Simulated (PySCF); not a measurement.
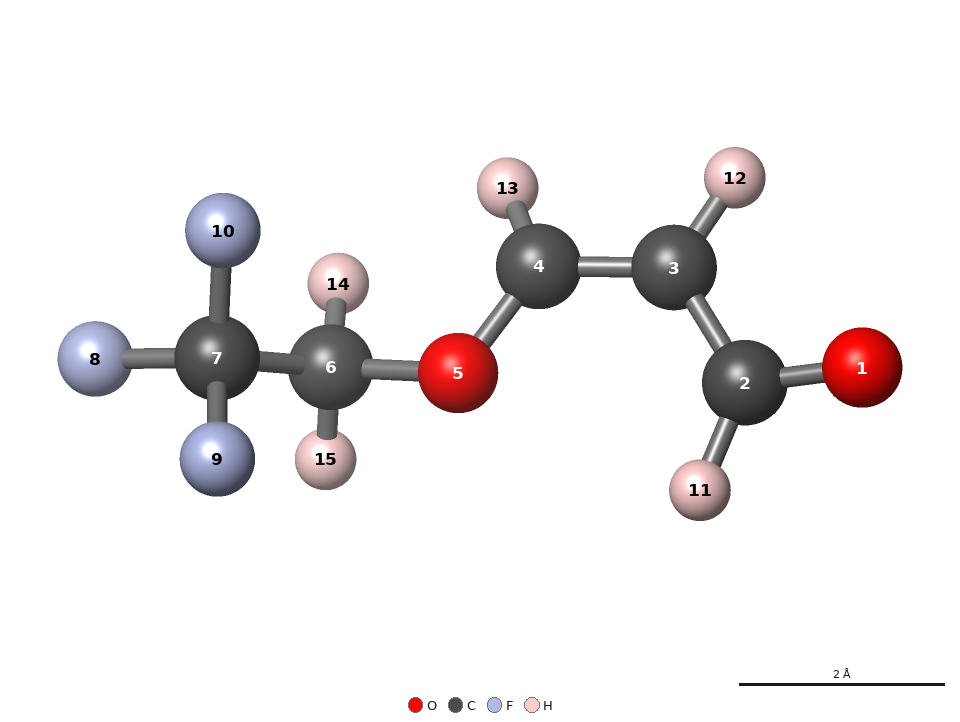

The view is orthographic, and the bar gives the scale. Geometry: a frame of a GFN2-xTB molecular-dynamics simulation, not a minimum.

Give an XYZ file in the frame of the picture: x to the right, y up, z towards the viewer, origin at the mean of the atomic positions.

```xyz
15
C5H5F3O2
O    3.88  -0.31   1.03
C    2.74  -0.46   0.60
C    2.04   0.66   0.07
C    0.72   0.67  -0.14
O   -0.06  -0.37   0.08
C   -1.31  -0.31  -0.63
C   -2.41  -0.22   0.30
F   -3.60  -0.23  -0.39
F   -2.41  -1.21   1.22
F   -2.36   1.02   0.78
H    2.30  -1.51   0.74
H    2.64   1.54  -0.17
H    0.42   1.44  -0.91
H   -1.23   0.51  -1.40
H   -1.36  -1.21  -1.19
```

Timing: the PBE0/pcSseg-1 NMR shielding run behind this (15 atoms in its input) took 80 s of wall time on one thread (processor not recorded).
